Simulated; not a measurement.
# Calculations on HfH$_{2}$SF$_{4}$

**1. Relaxation**

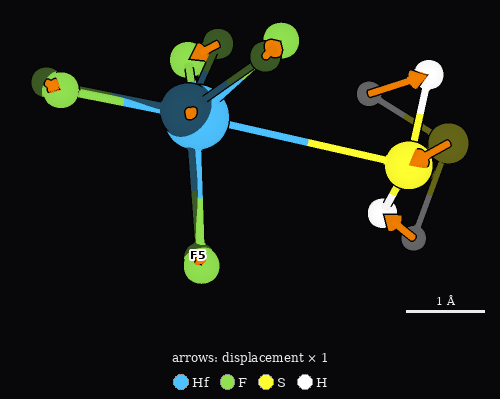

This is a relaxation of HfH₂SF₄. The starting structure is drawn faded, the final one solid; orange arrows show the displacements, at their true length. The two geometries are superimposed by the best rigid fit.

Style: ball-and-stick. Shown at a tilt.

The run was meant to prepare an end point of a later path (reaction) calculation, from a guessed geometry; whether the relaxed structure still is that end point isn't judged here.

Level of theory: RKS PBE/def2-SVP. Set-up: no spin polarisation; force threshold 0.03 eV/Å; at most 50 steps.

> What happened in the run?

The energy falls by 6.12 kcal/mol in 21 accepted moves (24 points after the start). Largest force component: 0.68 eV/Å at the start, 0.0074 eV/Å at the end. The line search rejected the trial steps at points 12, 18, 20 of the run, counted from 0. The forces were under the threshold at step 9 (counted from 0), but the run went on from there. The atom that moves furthest after the best rigid fit is an H atom (0.94 Å). Largest moves by element: H 0.94 Å, S 0.73 Å, F 0.50 Å, Hf 0.21 Å. Among the contacts that change: Hf–S 3.741 → 2.977 Å, F–Hf 1.960 → 1.931 Å, H–S 1.386 → 1.363 Å, F–Hf 1.915 → 1.929 Å. New bonds form, among them: Hf–S (3.74 → 2.98 Å). Bond angles that change, for instance: F–Hf–F 112.6° → 117.6°, F–Hf–F 106.3° → 101.4°, F–Hf–F 106.5° → 101.7°. Cost: 18 s on 4 threads of Intel(R) Xeon(R) 6975P-C (Granite Rapids), with other jobs on the host, peak memory 0.18 GiB.

**2. Relaxation**

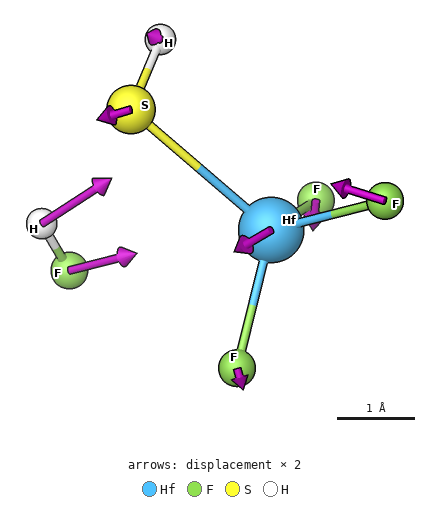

A relaxation of HfH2SF4. The starting structure is drawn; purple arrows show the displacements, 2 times their true length. The two geometries are superimposed by the best rigid fit.

A ball-and-stick model, seen at a tilt.

The run was meant to prepare an end point of a later path (reaction) calculation, from a guessed geometry; whether the relaxed structure still is that end point isn't judged here.

Computed with RKS PBE/def2-SVP.

Input file:
```yaml
crystal:
  periodic: [false, false, false]
  atoms:
    - { symbol: Hf, position_ang: [-0.512546, 0.182193, -0.445417] }
    - { symbol: F, position_ang: [-0.169959, -1.08279, 2.438724] }
    - { symbol: F, position_ang: [1.087468, 0.96373, 0.245326] }
    - { symbol: F, position_ang: [-0.820795, 1.062627, -2.108268] }
    - { symbol: F, position_ang: [-0.43934, -1.678981, -0.870947] }
    - { symbol: S, position_ang: [-2.514298, 0.70542, 1.019336] }
    - { symbol: H, position_ang: [-3.153701, -0.432981, 0.602878] }
    - { symbol: H, position_ang: [-0.946229, -0.592019, 2.622668] }
basis:
  gaussian: { orbitals: def2-SVP }
hamiltonian:
  xc: pbe
relax:
  f_tol: 0.03
  max_steps: 50
output:
  orbitals: {}
```

Run as
```bash
dft run input.yaml --threads 4 --pin off --max-ram 5120MiB --backend cpu --events-out ev --progress --plain --runs-dir out
```

**What did the optimiser do to the structure, and how much energy did it gain?**

The atom that moves furthest after the best rigid fit is H8 (0.61 Å). Largest moves by element: H 0.61 Å, F 0.54 Å, Hf 0.35 Å, S 0.27 Å. Near-neighbour distances that change, for instance: Hf1–F2 3.168 → 2.290 Å, Hf1–H8 3.194 → 2.438 Å, S6–H8 2.591 → 1.867 Å, F2–H8 0.937 → 1.042 Å. New bonds form, among them: Hf1–F2 (3.17 → 2.29 Å). Among the angles between lasting bonds that change: F4–Hf1–S6 106.3° → 96.1°, F5–Hf1–S6 111.1° → 117.9°, F3–Hf1–S6 111.6° → 117.4°. After 9 accepted moves (10 points after the start) the energy has fallen by 9.24 kcal/mol. Largest force component: 0.55 eV/Å at the start, 0.022 eV/Å at the end. The line search rejected the trial step at point 5 of the run, counted from 0. The run took 9.1 s on 4 threads of Intel(R) Xeon(R) 6975P-C (Granite Rapids), with other jobs on the host, peak memory 0.19 GiB.

Limits of the set-up: the start holds two separate molecules, 2.6 Å apart at their closest, whose relative position is a soft coordinate and is computed without a dispersion correction.

**3. Path**

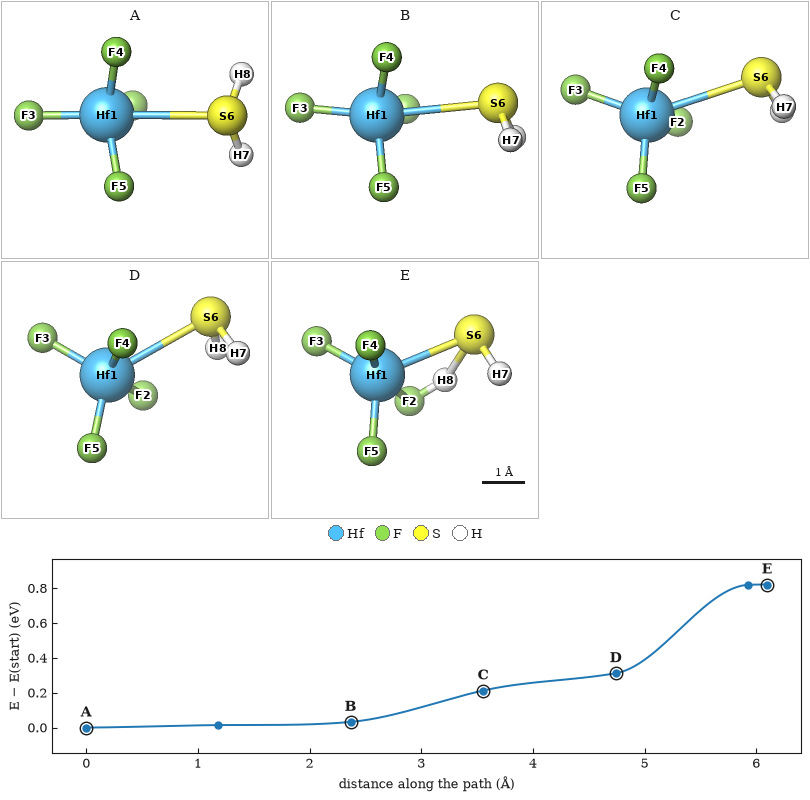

A search for the minimum-energy path of HfH$_{2}$SF$_{4}$ by the nudged elastic band. Images are numbered from 0 (start) to 6 (end). Frames A to E are images 0, 2, 3, 4, 6. A ball-and-stick model, seen face on.

Theory: RKS PBE/def2-SVP. Settings: 5 movable images; climbing image; force threshold 0.05 eV/Å; iteration limit 60; starting path through a guess of the saddle point.

Describe the mechanism and the energy profile.

Answer. No barrier shows: the energy is highest at the end, and the end lies 0.82 eV above the start. Forming: F2–H8 (3.13 → 1.04 Å). The band converged in 17 iterations. The largest component of the band force went from 10 to 0.046 eV/Å.

Cost: 61 s on 4 threads of Intel(R) Xeon(R) 6975P-C (Granite Rapids) (shared host), peak memory 0.19 GiB.
